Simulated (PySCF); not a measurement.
## Excited-state calculation of Cl$_{2}$

- system: Cl$_{2}$, SMILES ClCl
- method: TDDFT CAM-B3LYP/def2-SVPD, vertical, gas phase, core orbitals frozen in the response (PySCF 2.14.0)

The geometry comes from this level: PBE0-D3(BJ)/def2-SVP.

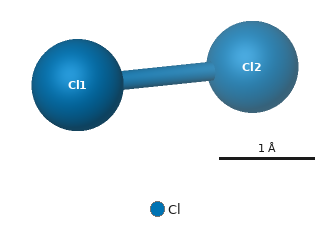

The structure as given in the input (ball-and-stick view, seen at a tilt; atoms are numbered from 1 in the order of the input). Bond lengths as drawn: Cl–Cl 2.03 Å.

Input file:
```
{"job": {"kind": "uv", "xc": "CAM-B3LYP", "basis": "def2-SVPD", "ip": true}, "charge": 0, "multiplicity": 1}
Cl     1.012596    -0.000000    -0.000000
Cl    -1.012596     0.000000     0.000000
```

The first line tells a small driver script what to run in PySCF; the rest is the geometry in Å.

Run on 1 CPU thread, shared host.

What the program printed:
```
coarse grid: 3248 points
cycle   1  E = -920.0031043401  dE =  7.280e-02  |g| = 1.730e-01  |ddm| = 1.540e+00
cycle   2  E = -920.0084206117  dE = -5.316e-03  |g| = 1.149e-01  |ddm| = 2.444e-01
cycle   3  E = -920.0118931236  dE = -3.473e-03  |g| = 7.791e-03  |ddm| = 1.109e-01
cycle   4  E = -920.0119180150  dE = -2.489e-05  |g| = 9.085e-04  |ddm| = 9.974e-03
cycle   5  E = -920.0119184221  dE = -4.071e-07  |g| = 2.976e-04  |ddm| = 1.663e-03
final grid: 23496 points
cycle   6  E = -920.1038887383  dE = -2.375e-06  |g| = 1.340e-03  |ddm| = 1.062e-02
cycle   7  E = -920.1038890121  dE = -2.738e-07  |g| = 7.232e-04  |ddm| = 2.367e-03
cycle   8  E = -920.1038891295  dE = -1.174e-07  |g| = 7.558e-05  |ddm| = 9.432e-04
cycle   9  E = -920.1038891310  dE = -1.524e-09  |g| = 7.955e-06  |ddm| = 7.221e-05
cycle  10  E = -920.1038891310  dE = -3.047e-11  |g| = 5.036e-07  |ddm| = 1.775e-05
```

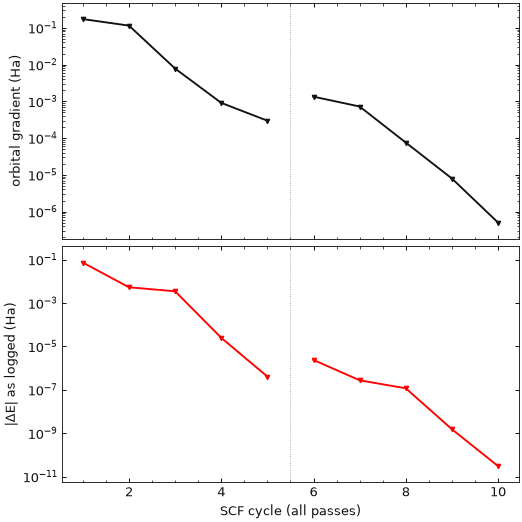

Convergence of the self-consistent field: orbital gradient and size of the energy change against the SCF cycle. The dotted line marks the change from a coarse to the final integration grid. The first 5 cycles use a coarse grid, the final grid takes over at cycle 6, and the field converges after 10 cycles in all.

```
converged SCF energy = -920.1038891310

Static polarisability (au): isotropic 30.599, principal 24.786 24.786 42.226

Singlet excitations
state   eV       nm        f      main configurations
  1   3.3620    368.8   0.00064   H-1->L 0.99
  2   3.3620    368.8   0.00064   H->L 0.99
  3   6.0862    203.7   0.00000   H-2->L 0.99
  4   6.0862    203.7   0.00000   H-3->L 0.99
  5   8.5413    145.2   0.00000   H->L+1 0.94
  6   8.5413    145.2   0.00000   H-1->L+1 0.94
  7   9.3356    132.8   0.55761   H-4->L 0.70, H-1->L+3 0.10, H->L+4 0.10
  8   9.5399    130.0   0.07611   H->L+2 0.93
  9   9.5399    130.0   0.07611   H-1->L+2 0.93
 10   9.9468    124.6   0.00000   H-1->L+4 0.49, H->L+3 0.49

Triplet excitations (Tamm-Dancoff, eV): 2.5175 2.5175 5.2232 5.2232
Vertical ionisation energy (delta-SCF) = 11.8298 eV
Vertical electron affinity (delta-SCF) = 1.3213 eV
```

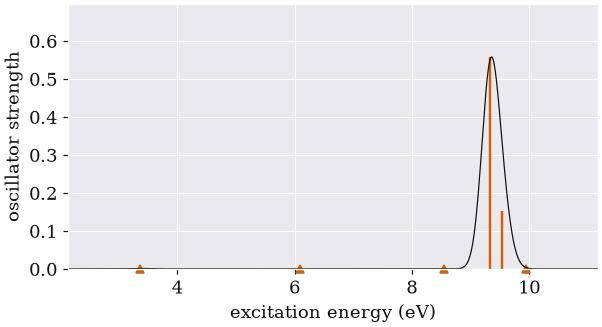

Computed excitations as sticks (degenerate states added up, dark ones marked on the axis), with a Gaussian envelope of 0.35 eV full width at half maximum, scaled to the tallest. Of the 10 states the lowest lies at 3.36 eV (f = 0.001); the strongest line is at 9.34 eV, or 133 nm (f = 0.558).

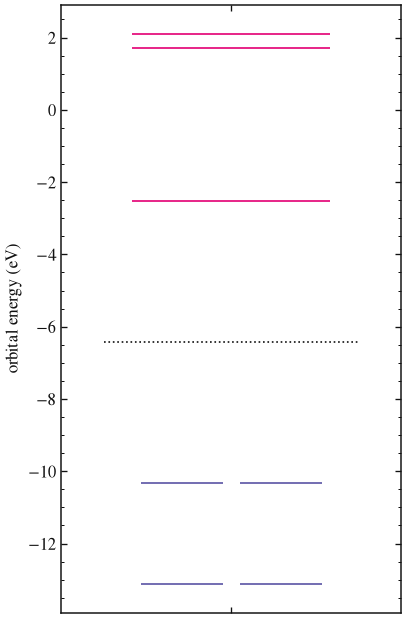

Orbital energies near the frontier; the dotted line parts filled from empty levels, and levels within 0.02 eV of each other stand side by side. Highest filled −10.33 eV, lowest empty −2.52 eV, 7.81 eV apart.

Key numbers:

```json
{"quantity": "outcome", "value": "converged"}
{"quantity": "total energy", "value": "−920.103889 hartree"}
{"quantity": "HOMO", "value": "−10.33 eV"}
{"quantity": "LUMO", "value": "−2.52 eV"}
{"quantity": "dipole moment", "value": "0.00 D"}
{"quantity": "mean polarisability", "value": "30.60 a.u."}
{"quantity": "vertical ionisation energy", "value": "11.83 eV"}
{"quantity": "vertical electron affinity", "value": "1.32 eV"}
{"quantity": "lowest singlet excitation", "value": "3.36 eV"}
{"quantity": "wall time", "value": "1.8 s"}
{"quantity": "peak memory", "value": "0.27 GiB"}
```
